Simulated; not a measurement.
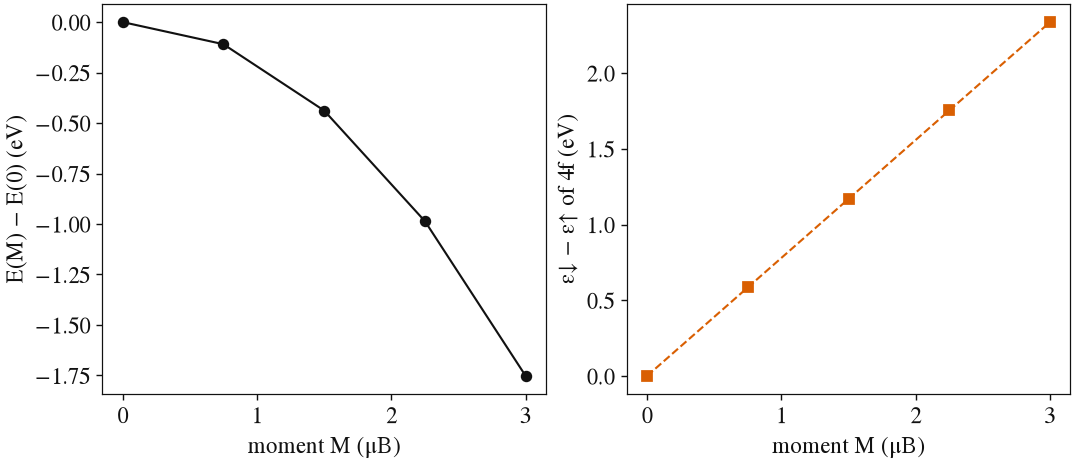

For Ho in [Xe] 4f11 6s2, the spin moment of the 4f shell is fixed at a series of values. Level of theory: non-relativistic Kohn-Sham, PBE, spin-polarised, spherical densities, point nucleus. Computed with the in-house radial solver. The plot shows the energy and the exchange splitting.

> Describe both curves.

The energy falls with the moment, to −1.75 eV at M = 3 μB, the largest moment run, in line with Hund's first rule (at fractional spins the functional's fractional-spin error adds to the fall). A fit E = −I M²/4 gives an exchange integral I of about 0.78 eV, and the exchange splitting grows nearly in proportion to M, to 2.34 eV (0.78 eV per μB).

Run times: 5 timed runs behind this took 0.26 to 0.29 s of wall time each (median 0.27 s), on one thread (processor not recorded).
